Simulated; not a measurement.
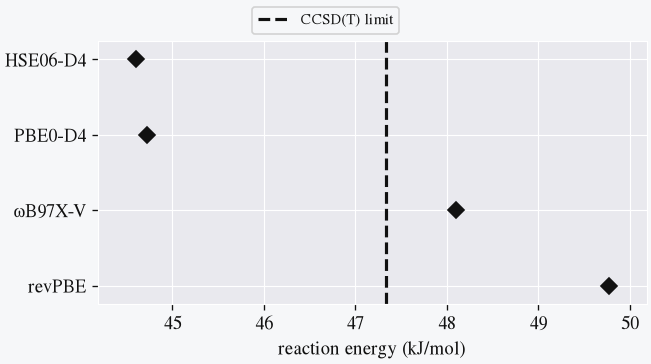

Electronic reaction energy of CH₇FGeSi (F[SiH2][CH2][GeH3]) + H₂O (O) → CH₈GeOSi (O[SiH2][CH2][GeH3]) + HF (F) (SMILES in brackets) at several levels (functionals in def2-TZVPP unless a basis is named), isolated molecules at PBE0-D4 triple-zeta geometries, minima by their frequencies, no zero-point or thermal terms. The line is frozen-core CCSD(T) at the basis limit (MP2 extrapolated from triple and quadruple zeta, plus CCSD(T) less MP2 in a smaller set). No dispersion term is added to revPBE.

Q: What do zero-point energy and temperature add?

A: Zero-point change −2.4 kJ/mol; at 298.15 K and 1 bar the CCSD(T) limit plus thermal terms gives an enthalpy of reaction of 45.2 and a free energy of 48.0 kJ/mol (harmonic PBE0-D4 modes, ideal gas).

Q: Which level comes closest to the line (CCSD(T) limit), and which misses most?

A: Closest ωB97X-V (48.1 kJ/mol), against 47.3 kJ/mol; farthest HSE06-D4 (44.6 kJ/mol).

Caveats: no scalar relativity up to krypton; outer-core shells are correlated without core-valence functions, which makes the correlated values less sure; one conformer of each flexible molecule.
